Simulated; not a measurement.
# 64-atom supercell of rocksalt MgS

What do PBEsol, HSE06 and r²SCAN give for the perfect crystal in this cell, and at what cost?

Method: density functional theory, PAW datasets, plane waves.

## Step 1: The system as built

64 atoms (32 S, 32 Mg); a = 10.364 Å, b = 10.364 Å, c = 10.364 Å, α = 90.00°, β = 90.00°, γ = 90.00°.

Plan of the steps: (2) PBEsol cell relaxation at the single k point (¼, ¼, ¼), on 1 × NVIDIA H100 80GB HBM3 with 4 threads of AMD EPYC 7R13; (3) HSE06 single point at the Γ point alone, on 1 × NVIDIA H100 80GB HBM3 with 4 threads of AMD EPYC 7R13; (4) r²SCAN single point at the Γ point alone, on 1 × NVIDIA H100 80GB HBM3 with 4 threads of AMD EPYC 7R13.

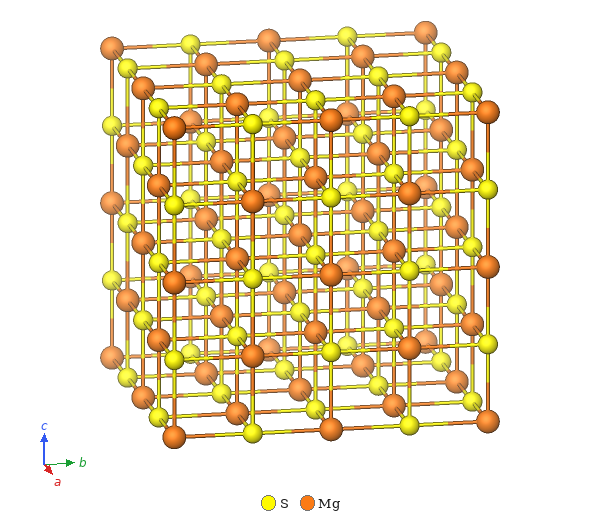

The starting cell, seen slightly off an axis (sulfur yellow, magnesium orange). Atoms on faces are repeated.

## Step 2: PBEsol relaxation of the cell and the positions

File in.yaml:

```yaml
crystal:
  lattice:
    - [10.363961, 0.000000, 0.000000]
    - [0.000000, 10.363961, 0.000000]
    - [0.000000, 0.000000, 10.363961]
  atoms:
    - { symbol: S, position: [0.250000, 0.000000, 0.000000] }
    - { symbol: S, position: [0.250000, 0.000000, 0.500000] }
    - { symbol: S, position: [0.250000, 0.500000, 0.000000] }
    - { symbol: S, position: [0.250000, 0.500000, 0.500000] }
    - { symbol: S, position: [0.750000, 0.000000, 0.000000] }
    - { symbol: S, position: [0.750000, 0.000000, 0.500000] }
    - { symbol: S, position: [0.750000, 0.500000, 0.000000] }
    - { symbol: S, position: [0.750000, 0.500000, 0.500000] }
    - { symbol: S, position: [0.000000, 0.250000, 0.000000] }
    - { symbol: S, position: [0.000000, 0.250000, 0.500000] }
    - { symbol: S, position: [0.000000, 0.750000, 0.000000] }
    - { symbol: S, position: [0.000000, 0.750000, 0.500000] }
    - { symbol: S, position: [0.500000, 0.250000, 0.000000] }
    - { symbol: S, position: [0.500000, 0.250000, 0.500000] }
    - { symbol: S, position: [0.500000, 0.750000, 0.000000] }
    - { symbol: S, position: [0.500000, 0.750000, 0.500000] }
    - { symbol: S, position: [0.000000, 0.000000, 0.250000] }
    - { symbol: S, position: [0.000000, 0.000000, 0.750000] }
    - { symbol: S, position: [0.000000, 0.500000, 0.250000] }
    - { symbol: S, position: [0.000000, 0.500000, 0.750000] }
    - { symbol: S, position: [0.500000, 0.000000, 0.250000] }
    - { symbol: S, position: [0.500000, 0.000000, 0.750000] }
    - { symbol: S, position: [0.500000, 0.500000, 0.250000] }
    - { symbol: S, position: [0.500000, 0.500000, 0.750000] }
    - { symbol: S, position: [0.250000, 0.250000, 0.250000] }
    - { symbol: S, position: [0.250000, 0.250000, 0.750000] }
    - { symbol: S, position: [0.250000, 0.750000, 0.250000] }
    - { symbol: S, position: [0.250000, 0.750000, 0.750000] }
    - { symbol: S, position: [0.750000, 0.250000, 0.250000] }
    - { symbol: S, position: [0.750000, 0.250000, 0.750000] }
    - { symbol: S, position: [0.750000, 0.750000, 0.250000] }
    - { symbol: S, position: [0.750000, 0.750000, 0.750000] }
    - { symbol: Mg, position: [0.000000, 0.000000, 0.000000] }
    - { symbol: Mg, position: [0.000000, 0.000000, 0.500000] }
    - { symbol: Mg, position: [0.000000, 0.500000, 0.000000] }
    - { symbol: Mg, position: [0.000000, 0.500000, 0.500000] }
    - { symbol: Mg, position: [0.500000, 0.000000, 0.000000] }
    - { symbol: Mg, position: [0.500000, 0.000000, 0.500000] }
    - { symbol: Mg, position: [0.500000, 0.500000, 0.000000] }
    - { symbol: Mg, position: [0.500000, 0.500000, 0.500000] }
    - { symbol: Mg, position: [0.250000, 0.250000, 0.000000] }
    - { symbol: Mg, position: [0.250000, 0.250000, 0.500000] }
    - { symbol: Mg, position: [0.250000, 0.750000, 0.000000] }
    - { symbol: Mg, position: [0.250000, 0.750000, 0.500000] }
    - { symbol: Mg, position: [0.750000, 0.250000, 0.000000] }
    - { symbol: Mg, position: [0.750000, 0.250000, 0.500000] }
    - { symbol: Mg, position: [0.750000, 0.750000, 0.000000] }
    - { symbol: Mg, position: [0.750000, 0.750000, 0.500000] }
    - { symbol: Mg, position: [0.250000, 0.000000, 0.250000] }
    - { symbol: Mg, position: [0.250000, 0.000000, 0.750000] }
    - { symbol: Mg, position: [0.250000, 0.500000, 0.250000] }
    - { symbol: Mg, position: [0.250000, 0.500000, 0.750000] }
    - { symbol: Mg, position: [0.750000, 0.000000, 0.250000] }
    - { symbol: Mg, position: [0.750000, 0.000000, 0.750000] }
    - { symbol: Mg, position: [0.750000, 0.500000, 0.250000] }
    - { symbol: Mg, position: [0.750000, 0.500000, 0.750000] }
    - { symbol: Mg, position: [0.000000, 0.250000, 0.250000] }
    - { symbol: Mg, position: [0.000000, 0.250000, 0.750000] }
    - { symbol: Mg, position: [0.000000, 0.750000, 0.250000] }
    - { symbol: Mg, position: [0.000000, 0.750000, 0.750000] }
    - { symbol: Mg, position: [0.500000, 0.250000, 0.250000] }
    - { symbol: Mg, position: [0.500000, 0.250000, 0.750000] }
    - { symbol: Mg, position: [0.500000, 0.750000, 0.250000] }
    - { symbol: Mg, position: [0.500000, 0.750000, 0.750000] }
  symmetry: { detect: false }
kpoints:
  mp_grid: { grid: [1, 1, 1], shift: [0.25, 0.25, 0.25] }
hamiltonian:
  xc: pbesol
scf:
  occupations: { method: fermi_dirac, width: 0.01 }
relax:
  f_tol: 0.03
  max_steps: 80
  escape_saddle: false
  adjacent_minimum: "off"
  cell: { fix: [shape] }
output:
  forces: true
  eigenvalues: true
  populations: true
```

Launch:

```sh
$ dft run in.yaml --threads 4 --pin off --max-ram 61750MiB --runs-dir r --events-out ev --progress --plain --backend cuda --devices 0, --max-vram 37GiB
```

Output:

```text
Pseudopotentials: kind: paw
Functional definition: PBEsol
  exchange = pbesol_x
  correlation = pbesol_c
Crystal: 64 atoms, lattice volume = 1113.211 Å³
Basis set: ecut = 420 eV, 21823 PW (Γ), exchange–correlation on 144×144×144 points (8 copies of the dense FFT grid, shifted against one another)
Bands: 320, of which v1, the nominal top of the filled ones, is band 256 counted from 1 (255 counted from 0)
Symmetry: 1 space group operations
k-points: 1
Non-local potential: S, projectors of the file, l = 0: 2, l = 1: 2, l = 2: 2
Non-local potential: Mg, projectors of the file, l = 0: 3, l = 1: 2, l = 2: 1
PAW form: soft (Blöchl's): semilocal exchange-correlation on the pseudo side does not see the compensation charge
PAW frozen core: S, regenerated for the run's functional, and the local potential with it (the file was generated under x = pbe(κ = 0.804, μ = 0.2195149727645171), c = pbe(β = 0.06672455060314922))
PAW frozen core: Mg, regenerated for the run's functional, and the local potential with it (the file was generated under x = pbe(κ = 0.804, μ = 0.2195149727645171), c = pbe(β = 0.06672455060314922))
PAW one-centre angular grid: S, 110 points (default); XC on 64 Gauss nodes
PAW one-centre angular grid: Mg, 110 points (default); XC on 64 Gauss nodes
Initial density: superposition of atomic densities (neutral atoms: chi_scale 0, normalization atom), corrected by the library's trained network
Initial wavefunctions: pseudopotential atomic-orbital guess
Functional: x = pbesol(κ = 0.804, μ = 0.12345679012345678), c = pbesol(β = 0.046)
SCF iter   1: F=—  HF=-89597.449809 eV  |F-HF|=—  |Δ(HF+E_count)|=         —  Δρ=4.30e-3  dr2=2.85e-1  ethr=1.77e-3  ⟨swp⟩=6.0  Hψ=1355  notcnv=0  defer=6
preconditioner: auto → Resta (q_TF=auto, 2.397 Å⁻¹)  ε∞=4.1  [insulator: Δε(μ)=3.356 eV  Ē_g=10.159 eV  σ=0.010 eV  W_gap=1.00  n_scr=250 (ndim 8)  ℏωp=17.8 eV  f_vac=0.000  D(μ)=0.00/eV (n_scr^D=0)  ε∞_Penn≈4.1]
SCF iter   2: F=—  HF=-89597.371125 eV  |F-HF|=—  |Δ(HF+E_count)|=   7.87e-2  Δρ=1.91e-3  dr2=5.47e-2  ethr=5.58e-5  ⟨swp⟩=3.0  Hψ=494  notcnv=0  defer=56
SCF iter   3: F=—  HF=-89597.359848 eV  |F-HF|=—  |Δ(HF+E_count)|=   1.13e-2  Δρ=4.35e-4  dr2=1.56e-3  ethr=1.07e-5  ⟨swp⟩=2.0  Hψ=399  notcnv=0  defer=56
SCF iter   4: F=—  HF=-89597.361033 eV  |F-HF|=—  |Δ(HF+E_count)|=   1.18e-3  Δρ=9.57e-5  dr2=6.17e-5  ethr=3.04e-7  ⟨swp⟩=2.0  Hψ=520  notcnv=0  defer=56
SCF iter   5: F=—  HF=-89597.365915 eV  |F-HF|=—  |Δ(HF+E_count)|=   4.88e-3  Δρ=2.90e-5  dr2=6.66e-6  ethr=1.20e-8  ⟨swp⟩=2.0  Hψ=520  notcnv=0  defer=56
SCF iter   6: F=—  HF=-89597.365917 eV  |F-HF|=—  |Δ(HF+E_count)|=   1.94e-6  Δρ=6.65e-6  dr2=2.90e-7  ethr=1.30e-9  ⟨swp⟩=2.0  Hψ=513  notcnv=0  defer=56
SCF iter   7: F=-89597.365916 eV  HF=-89597.365916 eV  |F-HF|=4.44e-9  |Δ(HF+E_count)|=   1.94e-7  Δρ=8.60e-7  dr2=8.77e-9  ethr=1.95e-11  ⟨swp⟩=16.0  Hψ=1904  notcnv=0
SCF 1 converged in 7 iterations: F = -89597.365916 eV  dr2 = 8.77e-9
relax step   1: F+E_penalty+E_count = -89597.36591637 eV  Δ(F+E_penalty+E_count) = +0.000e0 eV  max|allowed force component| = 4.108e-7 eV/Å  Δτ_max = 0.0000 Å  P = +0.004 GPa  Ω = 1113.211 Å³  fix = [alpha, beta, gamma, b/a, c/a]  reactions: b/a +0.000, c/a -0.000 GPa; alpha +0.393, beta +0.393, gamma +0.393 GPa/rad  (7 SCF iters, dr2 threshold 1.00e-7 eV, accepted)
Initial density: handed on by an earlier stage of this run
Initial wavefunctions: pseudopotential atomic-orbital guess (no wavefunctions were taken with the density)
iter 1 solved again at ethr=1.07e-9 eV; its pass at ethr=3.10e-3 eV (dr2=5.45e-6 eV) is discarded
SCF iter   1: F=—  HF=-89597.360294 eV  |F-HF|=—  |Δ(HF+E_count)|=         —  Δρ=5.49e-6  dr2=3.35e-7  ethr=1.07e-9  ⟨swp⟩=23.0  Hψ=3326  notcnv=0
preconditioner: auto → Resta (q_TF=auto, 2.397 Å⁻¹)  ε∞=4.1  [insulator: Δε(μ)=3.416 eV  Ē_g=10.191 eV  σ=0.010 eV  W_gap=1.00  n_scr=250 (ndim 8)  ℏωp=17.8 eV  f_vac=0.000  D(μ)=0.00/eV (n_scr^D=0)  ε∞_Penn≈4.1]
SCF iter   2: F=—  HF=-89597.365916 eV  |F-HF|=—  |Δ(HF+E_count)|=   5.62e-3  Δρ=3.44e-6  dr2=1.47e-7  ethr=6.55e-11  ⟨swp⟩=3.0  Hψ=720  notcnv=0
SCF iter   3: F=—  HF=-89597.365916 eV  |F-HF|=—  |Δ(HF+E_count)|=   2.52e-8  Δρ=2.21e-6  dr2=6.16e-8  ethr=2.88e-11  ⟨swp⟩=2.0  Hψ=391  notcnv=0
SCF iter   4: F=—  HF=-89597.365916 eV  |F-HF|=—  |Δ(HF+E_count)|=   8.43e-9  Δρ=1.13e-6  dr2=1.63e-8  ethr=1.20e-11  ⟨swp⟩=3.0  Hψ=554  notcnv=0
SCF iter   5: F=—  HF=-89597.365916 eV  |F-HF|=—  |Δ(HF+E_count)|=  3.49e-10  Δρ=6.37e-7  dr2=4.88e-9  ethr=3.18e-12  ⟨swp⟩=2.0  Hψ=391  notcnv=0
SCF iter   6: F=—  HF=-89597.365916 eV  |F-HF|=—  |Δ(HF+E_count)|=  2.47e-10  Δρ=3.69e-7  dr2=1.64e-9  ethr=1.00e-12  ⟨swp⟩=2.0  Hψ=315  notcnv=0
SCF iter   7: F=—  HF=-89597.365916 eV  |F-HF|=—  |Δ(HF+E_count)|=  1.46e-10  Δρ=2.54e-7  dr2=7.87e-10  ethr=1.00e-12  ⟨swp⟩=17.0  Hψ=1636  notcnv=0
SCF iter   8: F=-89597.365916 eV  HF=-89597.365916 eV  |F-HF|=1.31e-10  |Δ(HF+E_count)|=  5.82e-11  Δρ=1.49e-7  dr2=2.64e-10  ethr=1.00e-12  ⟨swp⟩=3.0  Hψ=704  notcnv=0
SCF 2 converged in 8 iterations: F = -89597.365916 eV  dr2 = 2.64e-10
relax step   2: F+E_penalty+E_count = -89597.36591640 eV  Δ(F+E_penalty+E_count) = -2.289e-8 eV  max|allowed force component| = 6.343e-9 eV/Å  Δτ_max = 0.0000 Å  P = +0.004 GPa  Ω = 1113.211 Å³  fix = [alpha, beta, gamma, b/a, c/a]  reactions: b/a +0.000, c/a +0.000 GPa; alpha +0.393, beta +0.393, gamma +0.393 GPa/rad  stress off target by 4.14e-3 GPa on what of the cell is left free  SCF on the b [...]
SCF converged after 8 iterations
Free energy (F): -89597.365916 eV
Harris-Foulkes:  -89597.365916 eV  (|F-HF|=1.31e-10)
Internal energy: -89597.365916 eV  (E = F + TS)
E sigma→0 (E₀):  -89597.365916 eV
Fermi energy:    8.079022 eV
--- Per-component energies (eV) ---
  E_band       = -10516.021157
  E_kinetic    = 5925.104569
  E_local      = -53105.457176  (includes V_loc(G=0)·N_el)
  E_nonlocal   = 3976.488466
  E_hartree    = 18887.419882
  E_xc         = -4046.169967
  E_vxc        = -4055.964046  (∫ρ·V_xc dr)
  E_paw        = -27701.525278  (= ΣΔE_a)
  E_vpaw       = -1031.034067  (= ΣTr[D̂ρ^β])
  E_aug_tail   = -0.000092  (compensation charges beyond the density's cutoff)
  E_ewald      = -33537.092290
  E_core_change = 3.865970  (= ΣΔE_core)
  E_smearing   = -0.000000  (= −TS)
  E_closure    = 0.000000  (closes the sum)
  Σ components = -89597.365916   (vs F -89597.365916, Δ=0.00e0)
--- Forces (eV/Å), atoms counted from 1 ---
  atom   1  S     -0.00000001     0.00000000     0.00000000
  atom   2  S     -0.00000000    -0.00000000    -0.00000001
  atom   3  S     -0.00000000    -0.00000000     0.00000000
  atom   4  S     -0.00000000     0.00000000    -0.00000001
  atom   5  S      0.00000000     0.00000000    -0.00000001
  atom   6  S     -0.00000000    -0.00000001    -0.00000001
  atom   7  S      0.00000000    -0.00000000    -0.00000000
  atom   8  S     -0.00000001     0.00000000    -0.00000000
  atom   9  S     -0.00000000    -0.00000000    -0.00000000
  atom  10  S     -0.00000000    -0.00000000    -0.00000000
  atom  11  S     -0.00000000    -0.00000000    -0.00000000
  atom  12  S     -0.00000000    -0.00000000    -0.00000000
  atom  13  S     -0.00000000    -0.00000000    -0.00000000
  atom  14  S     -0.00000000    -0.00000000    -0.00000001
  atom  15  S     -0.00000001    -0.00000001     0.00000000
  atom  16  S     -0.00000000    -0.00000000    -0.00000001
  atom  17  S      0.00000000    -0.00000000    -0.00000001
  atom  18  S     -0.00000001    -0.00000000    -0.00000000
  atom  19  S     -0.00000000    -0.00000000    -0.00000000
  atom  20  S     -0.00000000    -0.00000000     0.00000000
  atom  21  S     -0.00000000    -0.00000000    -0.00000000
  atom  22  S     -0.00000000    -0.00000000    -0.00000000
  atom  23  S     -0.00000000    -0.00000000    -0.00000000
  atom  24  S     -0.00000000    -0.00000000    -0.00000000
  atom  25  S     -0.00000000     0.00000000    -0.00000001
  atom  26  S     -0.00000000     0.00000000     0.00000000
  atom  27  S     -0.00000000    -0.00000001     0.00000000
  atom  28  S     -0.00000001    -0.00000001    -0.00000000
  atom  29  S     -0.00000000     0.00000000    -0.00000001
  atom  30  S     -0.00000000    -0.00000000     0.00000000
  atom  31  S     -0.00000000    -0.00000001    -0.00000000
  atom  32  S     -0.00000000    -0.00000000    -0.00000000
  atom  33  Mg    -0.00000000    -0.00000000    -0.00000001
  atom  34  Mg    -0.00000001    -0.00000000    -0.00000000
  atom  35  Mg    -0.00000001    -0.00000000    -0.00000000
  atom  36  Mg    -0.00000000    -0.00000000    -0.00000001
  atom  37  Mg    -0.00000001     0.00000000    -0.00000000
  atom  38  Mg    -0.00000000    -0.00000001    -0.00000001
  atom  39  Mg    -0.00000000    -0.00000000    -0.00000001
  atom  40  Mg    -0.00000000    -0.00000000    -0.00000000
  atom  41  Mg    -0.00000001    -0.00000001    -0.00000000
  atom  42  Mg     0.00000000    -0.00000000    -0.00000001
  atom  43  Mg    -0.00000000    -0.00000001    -0.00000001
  atom  44  Mg    -0.00000000    -0.00000001    -0.00000001
  atom  45  Mg    -0.00000000    -0.00000001    -0.00000001
  atom  46  Mg    -0.00000000    -0.00000000    -0.00000001
  atom  47  Mg     0.00000000    -0.00000001    -0.00000000
  atom  48  Mg    -0.00000000    -0.00000000    -0.00000001
  atom  49  Mg    -0.00000001    -0.00000000    -0.00000000
  atom  50  Mg    -0.00000000    -0.00000000    -0.00000000
  atom  51  Mg    -0.00000001    -0.00000000    -0.00000000
  atom  52  Mg    -0.00000000    -0.00000000    -0.00000001
  atom  53  Mg    -0.00000001    -0.00000001    -0.00000000
  atom  54  Mg    -0.00000000    -0.00000000     0.00000000
  atom  55  Mg    -0.00000000    -0.00000000    -0.00000000
  atom  56  Mg    -0.00000000    -0.00000000     0.00000000
  atom  57  Mg     0.00000000    -0.00000000    -0.00000000
  atom  58  Mg    -0.00000001    -0.00000001    -0.00000000
  atom  59  Mg    -0.00000000    -0.00000001    -0.00000000
  atom  60  Mg    -0.00000000    -0.00000000    -0.00000000
  atom  61  Mg    -0.00000001    -0.00000001    -0.00000000
  atom  62  Mg     0.00000000    -0.00000001    -0.00000000
  atom  63  Mg    -0.00000000    -0.00000001    -0.00000000
  atom  64  Mg    -0.00000000    -0.00000001    -0.00000000
  max |Σ_I F_I| component: 2.30e-7 eV/Å
--- Stress (GPa, compression-positive) ---
        0.004136      -0.393108      -0.393108
       -0.393108       0.004136      -0.393108
       -0.393108      -0.393108       0.004136
  P = ⅓ Tr σ = 0.0041 GPa (0.041 kbar)
--- Band table (eV) ---
  k-point 0: bands = [... 244 lower levels ..., "5.8468", "5.8468", "5.8989", "5.8989", "5.8989", "5.9434", "5.9434", "6.1333", "6.1333", "6.1333", "6.3730", "6.3730", "9.7891", "9.7891", "9.7891", "10.8986", "10.8986", "10.8986", "10.9718", "11.0347", "11.1335", "11.1335", "11.1335", "11.1335", ... 52 higher levels ...]
--- Relaxed structure (1 steps of the walk, 1 accepted, 1 SCFs on fresh bases) ---
  F+E_penalty+E_count = -89597.36591640 eV   max|allowed force component| = 6.343e-9 eV/Å   (the final SCF, on the basis selected at the relaxed cell)
  cell:  # Å, volume = 1113.2105 Å³
    - [10.363961, 0.0, 0.0]
    - [0.0, 10.363961, 0.0]
    - [0.0, 0.0, 10.363961]
  atoms:
    - { symbol: S, position: [0.25, 0.0, 0.0] }
    - { symbol: S, position: [0.25, 0.0, 0.5] }
[... 62 atoms left out; the next input holds them all, rounded ...]
--- Löwdin populations: 64 sites ---
  site symbol       q [e]
     0      S      7.2842
     1      S      7.2842
     2      S      7.2842
     3      S      7.2842
     4      S      7.2842
     5      S      7.2842
     6      S      7.2842
     7      S      7.2842
     8      S      7.2842
     9      S      7.2842
    10      S      7.2842
    11      S      7.2842
    12      S      7.2842
    13      S      7.2842
    14      S      7.2842
    15      S      7.2842
    16      S      7.2842
    17      S      7.2842
    18      S      7.2842
    19      S      7.2842
    20      S      7.2842
    21      S      7.2842
    22      S      7.2842
    23      S      7.2842
    24      S      7.2842
    25      S      7.2842
    26      S      7.2842
    27      S      7.2842
    28      S      7.2842
    29      S      7.2842
    30      S      7.2842
    31      S      7.2842
    32     Mg      8.5612
    33     Mg      8.5612
    34     Mg      8.5612
    35     Mg      8.5612
    36     Mg      8.5612
    37     Mg      8.5612
    38     Mg      8.5612
    39     Mg      8.5612
    40     Mg      8.5612
    41     Mg      8.5612
    42     Mg      8.5612
    43     Mg      8.5612
    44     Mg      8.5612
    45     Mg      8.5612
    46     Mg      8.5612
    47     Mg      8.5612
    48     Mg      8.5612
    49     Mg      8.5612
    50     Mg      8.5612
    51     Mg      8.5612
    52     Mg      8.5612
    53     Mg      8.5612
    54     Mg      8.5612
    55     Mg      8.5612
    56     Mg      8.5612
    57     Mg      8.5612
    58     Mg      8.5612
    59     Mg      8.5612
    60     Mg      8.5612
    61     Mg      8.5612
    62     Mg      8.5612
    63     Mg      8.5612
  spilling = 0.009664 (of n_electrons = 512.000000)
```

Wall time 16 s (1 × NVIDIA H100 80GB HBM3 with 4 threads of AMD EPYC 7R13, shared host); peak host memory 1.3 GiB.

Step by step (solves on a freshly chosen basis count as rows, and their energies jump a little):

```
accepted step  energy change (eV)  largest force component (eV/Å)  SCF cycles  pressure (GPa)
            1               0.000                           0.000           7            0.00
            2               0.000                           0.000           8            0.00
```

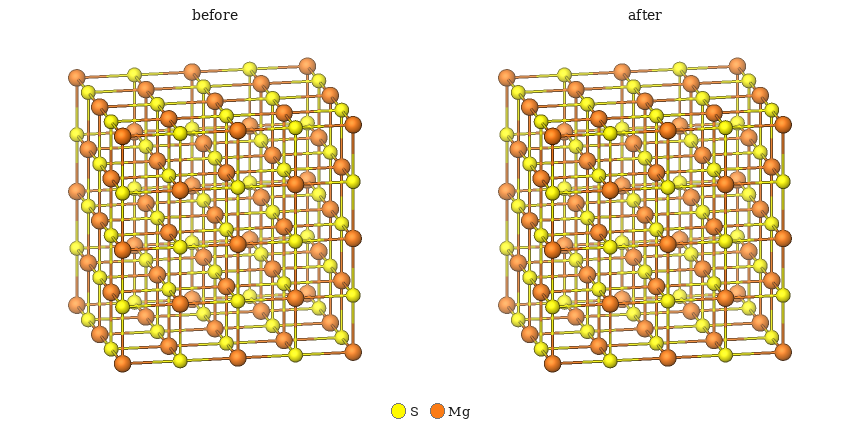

The cell before and after the relaxation.

|  | before | after | change |
| --- | --- | --- | --- |
| a (Å) | 10.364 | 10.364 | +0.00 % |
| b (Å) | 10.364 | 10.364 | +0.00 % |
| c (Å) | 10.364 | 10.364 | +0.00 % |
| volume (Å³/atom) | 17.394 | 17.394 | +0.00 % |

Bond lengths by pair after relaxation (within a distance cut, which drops stretched bonds):

```
pair  count  mean (Å)  spread (Å)  least   most
Mg–S    192     2.591       0.000  2.591  2.591
```

Spacing of the frontier levels at the single k point (¼, ¼, ¼): 3.42 eV (6.373 to 9.789 eV).

[end of part 1 of 3]
